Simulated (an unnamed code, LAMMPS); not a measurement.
# Water on KCl(100), from a frame at 300 K (164 atoms): geometry optimisation, part 2 of 4

Wanted: the relaxed structure of water on KCl(100), from a frame at 300 K (164 atoms) and its electronic structure.

unnamed code; Kohn-Sham DFT, PBE+D3(BJ), PAW (set soft_2), plane waves.

The cell: 16 K, 16 Cl, 44 O and 88 H. The network of contacts between molecules at the start is that of the classical potential that made the cell. The Brillouin zone is sampled at Γ only, in a cell whose shortest periodic width is 13 Å.

So far. Step 3 (Single point at the start): Neighbours are counted within 1.21 Å (H-O), 3.18 Å (O-K), 3.57 Å (Cl-K).

## (4) Relaxation

The atoms are relaxed in the fixed cell, aiming at the force tolerance of the input.

File input.yaml:

```yaml
crystal:
  lattice:
    - [12.58, 0.0, 0.0]
    - [0.0, 12.58, 0.0]
    - [0.0, 0.0, 14.08718]
  atoms:
    [... the 164 atom lines of step 3 ...]
kpoints:
  mp_grid: { grid: [1, 1, 1] }
hamiltonian:
  xc: pbe
  dispersion: d3bj
scf:
  occupations: { method: fixed }
output:
  forces: true
relax:
  f_tol: 0.05
  max_steps: 200
```

The run is started by

```sh
> dft run input.yaml --threads 4 --pin off --max-ram 8192MiB --backend cpu --events-out ev --progress --plain --runs-dir out
```

Numbers of over 12 decimals in the logs are rounded to 6 here.

The log of the run:

```text
[...]
Crystal: 164 atoms, lattice volume = 2229.386 Å³
Basis set: ecut = 420 eV, 43611 PW (Γ), exchange–correlation on 180×180×192 points (8 copies of the dense FFT grid, shifted against one another)
Bands: 468, of which v1, the nominal top of the filled ones, is band 304 counted from 1 (303 counted from 0)
Symmetry: 1 space group operations
[...]
k-points: 1
[...]
SCF iter   1: F=—  HF=-68330.353769 eV  |F-HF|=—  |Δ(HF+E_count)|=         —  Δρ=2.20e-3  dr2=1.54e-1  ethr=1.77e-3  ⟨swp⟩=5.0  Hψ=1471  notcnv=0  defer=161
[...]
SCF iter   3: F=—  HF=-68330.248519 eV  |F-HF|=—  |Δ(HF+E_count)|=   2.18e-2  Δρ=4.59e-4  dr2=7.47e-3  ethr=5.08e-6  ⟨swp⟩=3.0  Hψ=602  notcnv=0  defer=92
automatic band count: iteration 3 solves 398 bands in place of 468: the levels show a gap, and the empty bands left out lie too high to hold charge; the band table lists the bands solved (type scf.n_extra_bands for more)
SCF iter   4: F=—  HF=-68330.246248 eV  |F-HF|=—  |Δ(HF+E_count)|=   2.27e-3  Δρ=1.63e-4  dr2=6.66e-4  ethr=1.23e-6  ⟨swp⟩=3.0  Hψ=602  notcnv=0  defer=92
[...]
SCF iter   6: F=-68330.246286 eV  HF=-68330.246293 eV  |F-HF|=6.57e-6  |Δ(HF+E_count)|=   5.72e-6  Δρ=2.88e-5  dr2=1.36e-5  ethr=1.03e-8  ⟨swp⟩=4.0  Hψ=1138  notcnv=0
SCF 1 converged in 6 iterations: F = -68330.246286 eV  dr2 = 1.36e-5
[...]
relax step   1: F+E_penalty+E_count = -68330.24628630 eV  Δ(F+E_penalty+E_count) = +0.000e0 eV  max|allowed force component| = 1.394e0 eV/Å  Δτ_max = 0.0000 Å  (6 SCF iters, dr2 threshold 6.25e-5 eV, accepted)
[... from here on, the SCF cycles and remarks between the steps are left out ...]
relax step   2: F+E_penalty+E_count = -68333.11598214 eV  Δ(F+E_penalty+E_count) = -2.870e0 eV  max|allowed force component| = 1.215e0 eV/Å  Δτ_max = 0.1949 Å  (7 SCF iters, dr2 threshold 1.00e-4 eV, accepted)
relax step   3: F+E_penalty+E_count = -68334.33968191 eV  Δ(F+E_penalty+E_count) = -1.224e0 eV  max|allowed force component| = 1.705e0 eV/Å  Δτ_max = 0.1947 Å  (6 SCF iters, dr2 threshold 9.22e-5 eV, accepted)
relax step   4: F+E_penalty+E_count = -68335.13896687 eV  Δ(F+E_penalty+E_count) = -7.993e-1 eV  max|allowed force component| = 1.108e0 eV/Å  Δτ_max = 0.1961 Å  (6 SCF iters, dr2 threshold 1.00e-4 eV, accepted)
relax step   5: F+E_penalty+E_count = -68335.63851893 eV  Δ(F+E_penalty+E_count) = -4.996e-1 eV  max|allowed force component| = 8.652e-1 eV/Å  Δτ_max = 0.1940 Å  (6 SCF iters, dr2 threshold 1.00e-4 eV, accepted)
relax step   6: F+E_penalty+E_count = -68336.00398398 eV  Δ(F+E_penalty+E_count) = -3.655e-1 eV  max|allowed force component| = 5.292e-1 eV/Å  Δτ_max = 0.1950 Å  (6 SCF iters, dr2 threshold 1.00e-4 eV, accepted)
relax step   7: F+E_penalty+E_count = -68336.32194648 eV  Δ(F+E_penalty+E_count) = -3.180e-1 eV  max|allowed force component| = 2.801e-1 eV/Å  Δτ_max = 0.2000 Å  (7 SCF iters, dr2 threshold 1.00e-4 eV, accepted)
relax step   8: F+E_penalty+E_count = -68336.54881649 eV  Δ(F+E_penalty+E_count) = -2.269e-1 eV  max|allowed force component| = 1.034e0 eV/Å  Δτ_max = 0.1951 Å  (7 SCF iters, dr2 threshold 2.20e-5 eV, accepted)
relax step   9: F+E_penalty+E_count = -68336.68455489 eV  Δ(F+E_penalty+E_count) = -1.357e-1 eV  max|allowed force component| = 6.871e-1 eV/Å  Δτ_max = 0.1971 Å  (7 SCF iters, dr2 threshold 1.00e-4 eV, accepted)
relax step  10: F+E_penalty+E_count = -68336.78945616 eV  Δ(F+E_penalty+E_count) = -1.049e-1 eV  max|allowed force component| = 5.799e-1 eV/Å  Δτ_max = 0.1969 Å  (6 SCF iters, dr2 threshold 1.00e-4 eV, accepted)
relax step  11: F+E_penalty+E_count = -68336.94302267 eV  Δ(F+E_penalty+E_count) = -1.536e-1 eV  max|allowed force component| = 2.851e-1 eV/Å  Δτ_max = 0.2000 Å  (6 SCF iters, dr2 threshold 1.00e-4 eV, accepted)
relax step  12: F+E_penalty+E_count = -68337.02791726 eV  Δ(F+E_penalty+E_count) = -8.489e-2 eV  max|allowed force component| = 6.149e-1 eV/Å  Δτ_max = 0.1924 Å  (6 SCF iters, dr2 threshold 1.96e-5 eV, accepted)
relax step  13: F+E_penalty+E_count = -68337.08622240 eV  Δ(F+E_penalty+E_count) = -5.831e-2 eV  max|allowed force component| = 7.363e-1 eV/Å  Δτ_max = 0.1932 Å  (6 SCF iters, dr2 threshold 9.14e-5 eV, accepted)
relax step  14: F+E_penalty+E_count = -68337.12730862 eV  Δ(F+E_penalty+E_count) = -4.109e-2 eV  max|allowed force component| = 4.705e-1 eV/Å  Δτ_max = 0.1400 Å  (5 SCF iters, dr2 threshold 1.00e-4 eV, accepted)
relax step  15: F+E_penalty+E_count = -68337.15541734 eV  Δ(F+E_penalty+E_count) = -2.811e-2 eV  max|allowed force component| = 2.743e-1 eV/Å  Δτ_max = 0.1052 Å  (5 SCF iters, dr2 threshold 9.04e-5 eV, accepted)
relax step  16: F+E_penalty+E_count = -68337.17605536 eV  Δ(F+E_penalty+E_count) = -2.064e-2 eV  max|allowed force component| = 3.689e-1 eV/Å  Δτ_max = 0.1438 Å  (6 SCF iters, dr2 threshold 2.56e-5 eV, accepted)
relax step  17: F+E_penalty+E_count = -68337.19639763 eV  Δ(F+E_penalty+E_count) = -2.034e-2 eV  max|allowed force component| = 4.369e-1 eV/Å  Δτ_max = 0.1752 Å  (6 SCF iters, dr2 threshold 4.62e-5 eV, accepted)
[...]
relax step  21: F+E_penalty+E_count = -68337.34892838 eV  Δ(F+E_penalty+E_count) = -4.457e-2 eV  max|allowed force component| = 3.961e-1 eV/Å  Δτ_max = 0.1905 Å  (5 SCF iters, dr2 threshold 1.00e-4 eV, accepted)
relax step  22: F+E_penalty+E_count = -68337.38403914 eV  Δ(F+E_penalty+E_count) = -3.511e-2 eV  max|allowed force component| = 3.861e-1 eV/Å  Δτ_max = 0.1962 Å  (5 SCF iters, dr2 threshold 1.00e-4 eV, accepted)
relax step  23: F+E_penalty+E_count = -68337.40696895 eV  Δ(F+E_penalty+E_count) = -2.293e-2 eV  max|allowed force component| = 8.188e-2 eV/Å  Δτ_max = 0.2000 Å  (6 SCF iters, dr2 threshold 1.00e-4 eV, accepted)
relax step  24: F+E_penalty+E_count = -68337.41854327 eV  Δ(F+E_penalty+E_count) = -1.157e-2 eV  max|allowed force component| = 4.125e-2 eV/Å  Δτ_max = 0.0467 Å  (8 SCF iters, accepted)
relax step  25: F+E_penalty+E_count = -68337.42384075 eV  Δ(F+E_penalty+E_count) = -5.297e-3 eV  max|allowed force component| = 3.089e-2 eV/Å  Δτ_max = 0.0369 Å  (8 SCF iters, accepted)
relax step  26: F+E_penalty+E_count = -68337.43124654 eV  Δ(F+E_penalty+E_count) = -7.406e-3 eV  max|allowed force component| = 8.994e-2 eV/Å  Δτ_max = 0.0989 Å  (8 SCF iters, accepted)
relax step  27: F+E_penalty+E_count = -68337.43880510 eV  Δ(F+E_penalty+E_count) = -7.559e-3 eV  max|allowed force component| = 1.340e-1 eV/Å  Δτ_max = 0.1416 Å  (7 SCF iters, dr2 threshold 4.54e-6 eV, accepted)
[...]
relax step  35: F+E_penalty+E_count = -68337.59157292 eV  Δ(F+E_penalty+E_count) = -3.119e-2 eV  max|allowed force component| = 3.104e-1 eV/Å  Δτ_max = 0.0381 Å  (5 SCF iters, dr2 threshold 1.00e-4 eV, accepted)
relax step  36: F+E_penalty+E_count = -68337.60774320 eV  Δ(F+E_penalty+E_count) = -1.617e-2 eV  max|allowed force component| = 1.219e-1 eV/Å  Δτ_max = 0.2000 Å  (7 SCF iters, dr2 threshold 1.01e-5 eV, accepted)
relax step  37: F+E_penalty+E_count = -68337.62416886 eV  Δ(F+E_penalty+E_count) = -1.643e-2 eV  max|allowed force component| = 2.065e-1 eV/Å  Δτ_max = 0.0897 Å  (8 SCF iters, accepted)
relax step  38: F+E_penalty+E_count = -68337.62381889 eV  Δ(F+E_penalty+E_count) = +3.500e-4 eV  max|allowed force component| = 1.735e-1 eV/Å  Δτ_max = 0.0658 Å  (6 SCF iters, dr2 threshold 6.58e-6 eV, rejected (line search))
relax step  39: F+E_penalty+E_count = -68337.63289457 eV  Δ(F+E_penalty+E_count) = -8.726e-3 eV  max|allowed force component| = 7.703e-2 eV/Å  Δτ_max = 0.0320 Å  (8 SCF iters, accepted)
relax step  40: F+E_penalty+E_count = -68337.63961291 eV  Δ(F+E_penalty+E_count) = -6.718e-3 eV  max|allowed force component| = 4.458e-2 eV/Å  Δτ_max = 0.1000 Å  (8 SCF iters, accepted)
relax step  41: F+E_penalty+E_count = -68337.64492385 eV  Δ(F+E_penalty+E_count) = -5.311e-3 eV  max|allowed force component| = 3.361e-1 eV/Å  Δτ_max = 0.1215 Å  (8 SCF iters, accepted)
relax step  42: F+E_penalty+E_count = -68337.65544363 eV  Δ(F+E_penalty+E_count) = -1.052e-2 eV  max|allowed force component| = 3.328e-1 eV/Å  Δτ_max = 0.0527 Å  (5 SCF iters, dr2 threshold 3.78e-5 eV, accepted)
relax step  43: F+E_penalty+E_count = -68337.68439944 eV  Δ(F+E_penalty+E_count) = -2.896e-2 eV  max|allowed force component| = 6.611e-1 eV/Å  Δτ_max = 0.1948 Å  (5 SCF iters, dr2 threshold 1.00e-4 eV, accepted)
relax step  44: F+E_penalty+E_count = -68337.69063971 eV  Δ(F+E_penalty+E_count) = -6.240e-3 eV  max|allowed force component| = 1.529e0 eV/Å  Δτ_max = 0.1950 Å  (5 SCF iters, dr2 threshold 1.00e-4 eV, accepted)
relax step  45: F+E_penalty+E_count = -68337.77618425 eV  Δ(F+E_penalty+E_count) = -8.554e-2 eV  max|allowed force component| = 4.400e-1 eV/Å  Δτ_max = 0.2000 Å  (6 SCF iters, dr2 threshold 1.00e-4 eV, accepted)
relax step  46: F+E_penalty+E_count = -68337.80365647 eV  Δ(F+E_penalty+E_count) = -2.747e-2 eV  max|allowed force component| = 2.276e-1 eV/Å  Δτ_max = 0.1770 Å  (6 SCF iters, dr2 threshold 1.60e-5 eV, accepted)
relax step  47: F+E_penalty+E_count = -68337.81149801 eV  Δ(F+E_penalty+E_count) = -7.842e-3 eV  max|allowed force component| = 1.629e-1 eV/Å  Δτ_max = 0.0458 Å  (6 SCF iters, dr2 threshold 4.29e-6 eV, accepted)
relax step  48: F+E_penalty+E_count = -68337.81128363 eV  Δ(F+E_penalty+E_count) = +2.144e-4 eV  max|allowed force component| = 9.067e-2 eV/Å  Δτ_max = 0.2000 Å  (7 SCF iters, dr2 threshold 7.10e-6 eV, rejected (line search))
relax step  49: F+E_penalty+E_count = -68337.81920842 eV  Δ(F+E_penalty+E_count) = -7.710e-3 eV  max|allowed force component| = 2.958e-2 eV/Å  Δτ_max = 0.0952 Å  (8 SCF iters, accepted)
SCF converged after 8 iterations
Free energy (F): -68337.819208 eV
[...]
Internal energy: -68337.819208 eV  (E = F + TS)
E sigma→0 (E₀):  -68337.819208 eV
Fermi energy:    -0.545095 eV
[...]
--- Forces (eV/Å), atoms counted from 1 ---
  atom   1  K     -0.00045361    -0.00443196    -0.00207883
  atom   2  Cl    -0.00212569     0.00010174    -0.00189812
  atom   3  K     -0.00150317     0.00076012    -0.00447164
  atom   4  Cl    -0.00178077    -0.00254904    -0.00009173
  atom   5  K     -0.00092013    -0.00055986     0.00179844
  atom   6  Cl    -0.00054424     0.00154958    -0.00192458
  atom   7  K      0.00088556     0.00018864     0.00081706
  atom   8  Cl    -0.00034785     0.00069934     0.00207464
  atom   9  K      0.00277192     0.00004508     0.00178297
  atom  10  Cl    -0.00081684    -0.00165033    -0.00130068
  atom  11  K      0.00059553    -0.00251354    -0.00003459
  atom  12  Cl     0.00238804     0.00231331    -0.00139296
  atom  13  K      0.00262685    -0.00126058     0.00017849
  atom  14  Cl    -0.00357626    -0.00192898    -0.00012868
[...]
atom 163  H      0.00113176    -0.00053576    -0.00056562
  atom 164  H      0.00007122    -0.00305870    -0.00145330
  max |Σ_I F_I| component: 7.19e-5 eV/Å
--- Relaxed structure (49 steps of the walk, 47 accepted, 0 SCFs on fresh bases) ---
  F+E_penalty+E_count = -68337.81920842 eV   max|allowed force component| = 2.958e-2 eV/Å
  atoms:
    - { symbol: K, position: [-0.011412, 0.000745162, -0.026903] }
    - { symbol: Cl, position: [0.229887, -0.00535417, 0.010068] }
    - { symbol: K, position: [-0.00349341, 0.246223, 0.258434] }
    - { symbol: Cl, position: [0.236589, 0.254110, 0.209008] }
[...]
- { symbol: H, position: [0.257286, 0.888373, 0.493262] }
```

It took 14 min on 4 threads of Arm Neoverse V2, shared host; peak memory 2.7 GiB.

Relaxation path (22 of 49):

| step | energy less that of the first step (eV) | largest force component (eV/Å) |
| --- | --- | --- |
| 1 | 0.0000 | 1.3944 |
| 3 | -4.0934 | 1.7047 |
| 6 | -5.7577 | 0.5292 |
| 8 | -6.3025 | 1.0338 |
| 10 | -6.5432 | 0.5799 |
| 12 | -6.7816 | 0.6149 |
| 15 | -6.9091 | 0.2743 |
| 17 | -6.9501 | 0.4369 |
| 19 | -7.0133 | 0.3631 |
| 22 | -7.1378 | 0.3861 |
| 24 | -7.1723 | 0.0413 |
| 26 | -7.1850 | 0.0899 |
| 28 | -7.2015 | 0.2120 |
| 31 | -7.2614 | 0.1387 |
| 33 | -7.3031 | 0.1541 |
| 35 | -7.3453 | 0.3104 |
| 38 | -7.3775 | 0.1735 |
| 40 | -7.3933 | 0.0446 |
| 42 | -7.4092 | 0.3328 |
| 44 | -7.4444 | 1.5290 |
| 47 | -7.5652 | 0.1629 |
| 49 | -7.5729 | 0.0296 |

Relaxation steps 38, 48 were tried and not accepted.

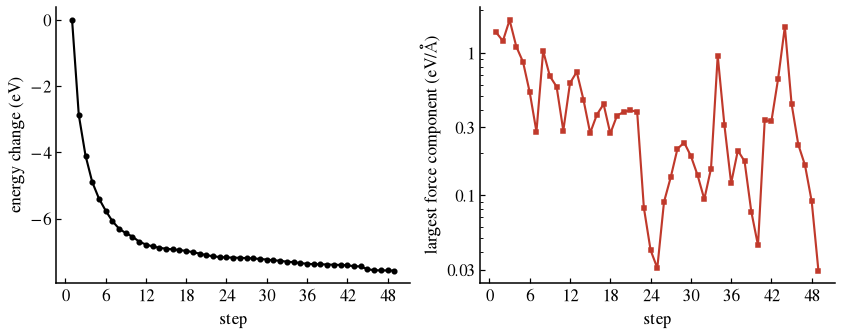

Energy and largest force along the relaxation.

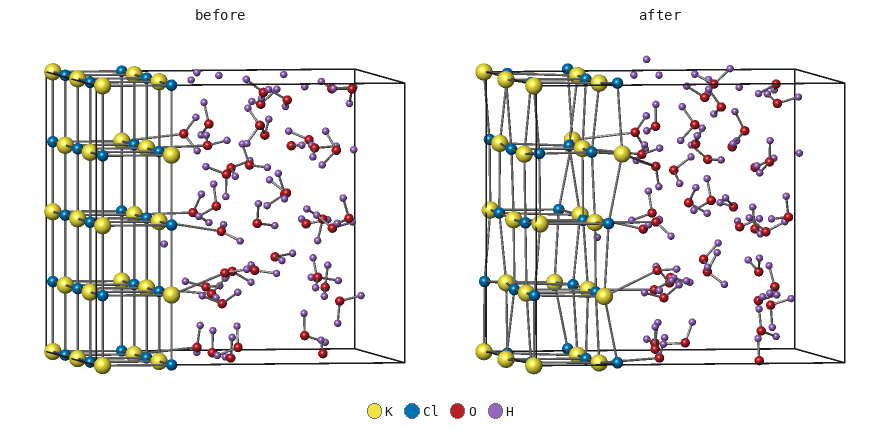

Before and after, at one scale. Bonds to atoms that aren't drawn are left out.

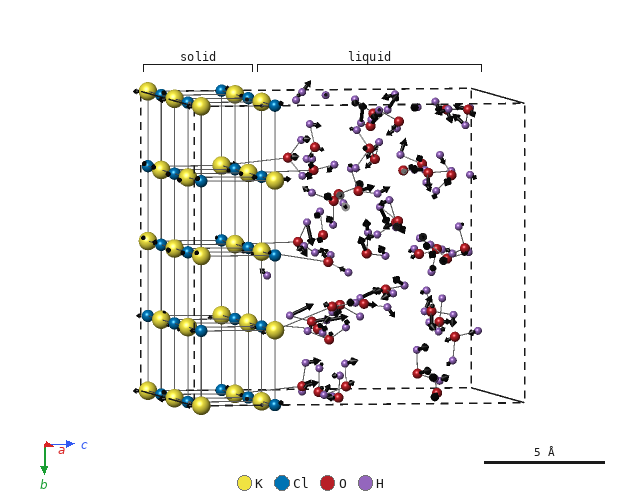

Displacements in the relaxation, scaled; the longest in the cell stands for 2.07 Å. Bonds to atoms that aren't drawn are left out. Some periodic images of atoms are drawn too.

The atoms that moved most (Å):

| atom | dx | dy | dz | length |
| --- | --- | --- | --- | --- |
| H112 | 2.006 | -0.182 | -0.496 | 2.074 |
| H106 | 1.563 | -1.306 | -0.142 | 2.042 |
| H127 | 0.777 | 1.342 | 0.182 | 1.561 |
| H100 | 0.457 | -0.680 | 1.322 | 1.555 |
| H160 | -0.862 | 1.069 | 0.644 | 1.517 |
| H50 | -1.377 | 0.394 | 0.446 | 1.500 |
| H59 | 0.808 | -0.588 | 1.042 | 1.444 |
| O105 | 0.964 | -0.951 | 0.431 | 1.421 |

The relaxation changed the energy by -46.2 meV/atom, and atoms moved by 0.71 Å r.m.s., 2.1 Å at most.

(Part 2 of 4 ends here.)

[Logs are printed without paths, hosts, clocks, repeated set-up lines and the standing remarks that a program may print on its own settings, such as how far it seeks lower states.]

[Hosts, paths, dates, database ids (printed as entryN), source tags and the programs' standing remarks are cut or masked in the printed files.]
